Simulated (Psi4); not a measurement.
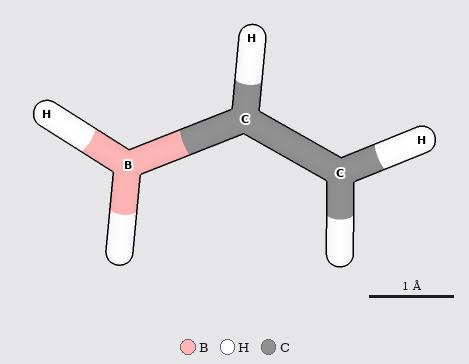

Fig. 1: The structure as given in the input (stick view, seen at a tilt). Bond lengths as drawn: B–C 1.54 Å, B–H 1.17 Å, C–C 1.33 Å and C–H 1.08 to 1.09 Å.

## Run report: C2H5B, single-point calculation

- system: C2H5B (BH2(vinyl)), SMILES [H]B([H])C=C
- method: HF/aug-cc-pVDZ, RHF (Psi4 1.11)

The geometry comes from this level: GFN2-xTB.

### Log
```
Psi4 1.11 release

   => Loading Basis Set <=

    Name: AUG-CC-PVDZ
    Role: ORBITAL
    Keyword: BASIS

         ---------------------------------------------------------
                                   SCF
                              RHF Reference
                        1 Threads,   1525 MiB Core
         ---------------------------------------------------------

  ==> Geometry <==

    Molecular point group: c1
    Full point group: C1

    Geometry (in Angstrom), charge = 0, multiplicity = 1:

       Center              X                  Y                   Z               Mass
    ------------   -----------------  -----------------  -----------------  -----------------
         B            0.692090872494     1.103818837270    -0.378962605119    11.009305360000
         H            1.364090872494     1.424528837270    -1.279952605119     1.007825032230
         H            0.497790872494     1.850998837270     0.499127394881     1.007825032230
         C            0.063410872494    -0.304921162730    -0.337852605119    12.000000000000
         C           -0.701959127506    -0.743671162730     0.663627394881    12.000000000000
         H            0.241180872494    -0.997241162730    -1.155212605119     1.007825032230
         H           -0.925529127506    -0.117121162730     1.512797394881     1.007825032230
         H           -1.134729127506    -1.733681162730     0.684017394881     1.007825032230

  Running in c1 symmetry.

  Rotational constants: A =      1.70641  B =      0.33269  C =      0.27841 [cm^-1]
  Rotational constants: A =  51156.98820  B =   9973.77326  C =   8346.55153 [MHz]
  Nuclear repulsion =   58.129024850213071

  Charge       = 0
  Multiplicity = 1
  Electrons    = 22
  Nalpha       = 11
  Nbeta        = 11

  ==> Algorithm <==

  SCF Algorithm Type is DIRECT.
  DIIS enabled.
  MOM disabled.
  Fractional occupation disabled.
  Guess Type is SAD.
  Energy threshold   = 1.00e-06
  Density threshold  = 1.00e-06
  Integral threshold = 1.00e-10

  ==> Primary Basis <==

  Basis Set: AUG-CC-PVDZ
    Blend: AUG-CC-PVDZ
    Number of shells: 52
    Number of basis functions: 114
    Number of Cartesian functions: 120
    Spherical Harmonics?: true
    Max angular momentum: 2

   => Loading Basis Set <=

    Name: (AUG-CC-PVDZ AUX)
    Role: JKFIT
    Keyword: DF_BASIS_SCF

  Starting with a DF guess...

  ==> Integral Setup <==

  DFHelper Memory: AOs need 0.044 GiB; user supplied 1.118 GiB.
  SCF_SUBTYPE=INCORE selected. In-core MEM_DF algorithm will be used.
  Using in-core AOs.

  ==> MemDFJK: Density-Fitted J/K Matrices <==

    J tasked:                   Yes
    K tasked:                   Yes
    wK tasked:                   No
    Memory [MiB]:              1144
    Algorithm:                 Core
    Schwarz Cutoff:           1E-10
    Mask sparsity (%):       0.0154
    Fitting Condition:        1E-10

   => Auxiliary Basis Set <=

  Basis Set: (AUG-CC-PVDZ AUX)
    Blend: AUG-CC-PVDZ-JKFIT
    Number of shells: 144
    Number of basis functions: 418
    Number of Cartesian functions: 478
    Spherical Harmonics?: true
    Max angular momentum: 3

  Minimum eigenvalue in the overlap matrix is 5.0179051664E-05.
  Reciprocal condition number of the overlap matrix is 4.6856503047E-06.
    Using symmetric orthogonalization.

  ==> Pre-Iterations <==

  SCF Guess: Superposition of Atomic Densities via on-the-fly atomic UHF (no occupation information).

   -------------------------
    Irrep   Nso     Nmo
   -------------------------
     A        114     114
   -------------------------
    Total     114     114
   -------------------------

  ==> Iterations <==

                           Total Energy        Delta E     RMS |[F,P]|

   @DF-RHF iter SAD:  -102.27351799067004   -1.02274e+02   0.00000e+00
   @DF-RHF iter   1:  -103.20898379962205   -9.35466e-01   3.26815e-03 DIIS/ADIIS
   @DF-RHF iter   2:  -103.28530797014918   -7.63242e-02   1.39284e-03 DIIS/ADIIS
   @DF-RHF iter   3:  -103.29961046868922   -1.43025e-02   2.62231e-04 DIIS/ADIIS
   @DF-RHF iter   4:  -103.30044498565540   -8.34517e-04   8.01421e-05 DIIS
   @DF-RHF iter   5:  -103.30050214339289   -5.71577e-05   1.59972e-05 DIIS
   @DF-RHF iter   6:  -103.30050814418743   -6.00079e-06   8.28362e-06 DIIS
   @DF-RHF iter   7:  -103.30050932327909   -1.17909e-06   2.90800e-06 DIIS
   @DF-RHF iter   8:  -103.30050953369526   -2.10416e-07   6.45788e-07 DIIS

  DF guess converged.

  ==> DirectJK: Integral-Direct J/K Matrices <==

    J tasked:                  Yes
    K tasked:                  Yes
    wK tasked:                  No
    Integrals threads:           1
    Screening Type:           CSAM
    Screening Cutoff:        1E-10
    Incremental Fock:           No

   @RHF iter   9:  -103.30059966281441   -1.03301e+02   2.87747e-06 DIIS
   @RHF iter  10:  -103.30059971575729   -5.29429e-08   5.23148e-07 DIIS
  Energy and wave function converged.

  ==> Post-Iterations <==

    Orbital Energies [Eh]
    ---------------------

    Doubly Occupied:

       1A    -11.259849     2A    -11.216841     3A     -7.595202
       4A     -1.046120     5A     -0.807575     6A     -0.689365
       7A     -0.628769     8A     -0.564876     9A     -0.480355
      10A     -0.467701    11A     -0.389551

    Virtual:

      12A      0.037523    13A      0.042219    14A      0.044698
      15A      0.051064    16A      0.066272    17A      0.070918
      18A      0.071267    19A      0.101263    20A      0.108982
      21A      0.132596    22A      0.140590    23A      0.154016
      24A      0.154715    25A      0.162608    26A      0.180421
      27A      0.193339    28A      0.216529    29A      0.218502
      30A      0.241873    31A      0.271495    32A      0.273450
      33A      0.295885    34A      0.317679    35A      0.330061
      36A      0.345806    37A      0.354713    38A      0.388951
      39A      0.413985    40A      0.415090    41A      0.430258
      42A      0.435473    43A      0.454858    44A      0.471330
      45A      0.497511    46A      0.502876    47A      0.525438
      48A      0.526203    49A      0.535338    50A      0.560032
      51A      0.570155    52A      0.578652    53A      0.596368
      54A      0.597167    55A      0.605058    56A      0.610806
      57A      0.646717    58A      0.657222    59A      0.677632
      60A      0.689701    61A      0.690276    62A      0.699605
      63A      0.723788    64A      0.761473    65A      0.790562
      66A      0.850707    67A      0.866419    68A      0.907771
      69A      0.957973    70A      0.970845    71A      1.022585
      72A      1.056364    73A      1.121479    74A      1.170386
      75A      1.216854    76A      1.218108    77A      1.246067
      78A      1.260173    79A      1.286205    80A      1.365511
      81A      1.468820    82A      1.500832    83A      1.592920
      84A      1.606460    85A      1.620101    86A      1.621980
      87A      1.733964    88A      1.758580    89A      1.788107
      90A      1.796439    91A      1.907884    92A      1.978608
      93A      1.979180    94A      2.025813    95A      2.085444
      96A      2.097047    97A      2.118925    98A      2.142005
      99A      2.187751   100A      2.189773   101A      2.199435
     102A      2.347856   103A      2.350821   104A      2.434721
     105A      2.462041   106A      2.531827   107A      2.598996
     108A      2.737232   109A      2.812381   110A      2.830414
     111A      2.885075   112A      3.065341   113A      3.320517
     114A      3.513111

    Final Occupation by Irrep:
              A
    DOCC [    11 ]
    NA   [    11 ]
    NB   [    11 ]

  @RHF Final Energy:  -103.30059971575729

   => Energetics <=

    Nuclear Repulsion Energy =             58.1290248502130709
    One-Electron Energy =                -252.5667979546022650
    Two-Electron Energy =                  91.1371733886318935
    Total Energy =                       -103.3005997157572864

Computation Completed

Properties will be evaluated at   0.000000,   0.000000,   0.000000 [a0]

Properties computed using the SCF density matrix

 Multipole Moments:

 ------------------------------------------------------------------------------------
     Multipole            Electronic (a.u.)      Nuclear  (a.u.)        Total (a.u.)
 ------------------------------------------------------------------------------------

 L = 1.  Multiply by 2.5417464519 to convert [e a0] to [Debye]
 Dipole X            :          0.3865657           -0.6198884           -0.2333227
 Dipole Y            :          0.3244894           -0.6519094           -0.3274200
 Dipole Z            :         -0.4467012            0.6058702            0.1591690
 Magnitude           :                                                    0.4324096

 ------------------------------------------------------------------------------------

	total time  =         13 seconds =       0.22 minutes

    Psi4 run time: 0:00:13.04
```

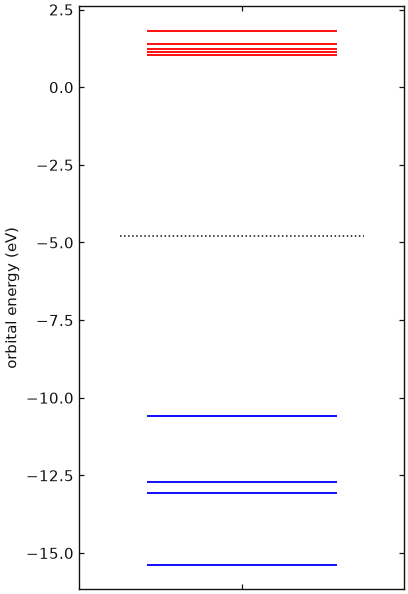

Fig. 2: Orbital energies near the frontier; the dotted line parts filled from empty levels, and levels within 0.02 eV of each other stand side by side. Highest filled −10.60 eV, lowest empty 1.02 eV, 11.62 eV apart.

The run was set up as follows.

### The input (input.in)
```
memory 1.6 GB

molecule geom {
  0 1
  B      0.680050     1.043480    -0.404910
  H      1.352050     1.364190    -1.305900
  H      0.485750     1.790660     0.473180
  C      0.051370    -0.365260    -0.363800
  C     -0.714000    -0.804010     0.637680
  H      0.229140    -1.057580    -1.181160
  H     -0.937570    -0.177460     1.486850
  H     -1.146770    -1.794020     0.658070
  symmetry c1
}

set {
  basis aug-cc-pVDZ
  puream true
  scf_type direct
  ints_tolerance 1e-10
  maxiter 60
}

energy("scf")
```

Run as:
```bash
psi4 -n 1 input.in input.out
```

### Results in brief

- outcome: converged
- total energy: −103.300600 hartree
- basis functions: 114
- HOMO: −10.60 eV
- LUMO: 1.02 eV
- dipole moment: 1.10 D
- hardware: 1 thread of AMD EPYC 7571, 12 GiB of memory available, shared host
- wall time: 16 s
- peak memory: 0.23 GiB
